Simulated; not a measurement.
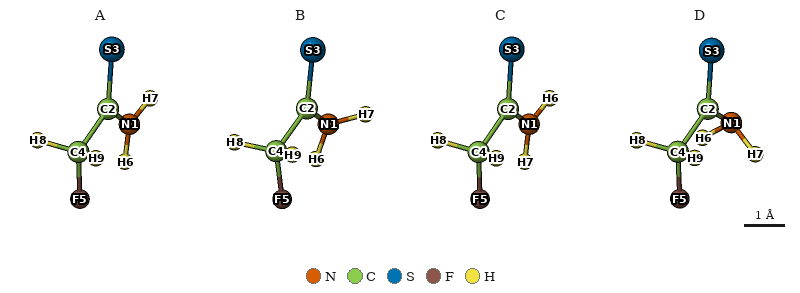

4 geometries from a converged minimum-energy path of C2H4FNS, shuffled. Style: ball-and-stick. Shown from a free direction.

The calculation used an electronic-structure code, RKS B3LYP-D4/6-31G*. Set-up: 5 movable images; climbing image; force threshold 0.03 eV/Å; iteration limit 50; starting path by image-dependent pair potential.

**Which frame is the top of the path?**

D. In order along the path, whose images run from 0 to 6: A (image 0, 0.00 eV), B (image 1, +0.30 eV), D (image 3, +1.13 eV), C (image 6, 0.00 eV). The motion is a rotation about the N1–C2 bond by about 180°. No bond forms or breaks between the ends. Among the angles between lasting bonds that change up to the highest image: H6–N1–H7 120.3° → 102.9°, C2–N1–H6 119.9° → 107.6°.

The run took 3.4 min on 1 thread of Arm Neoverse V2, on a shared host, peak memory 0.27 GiB.
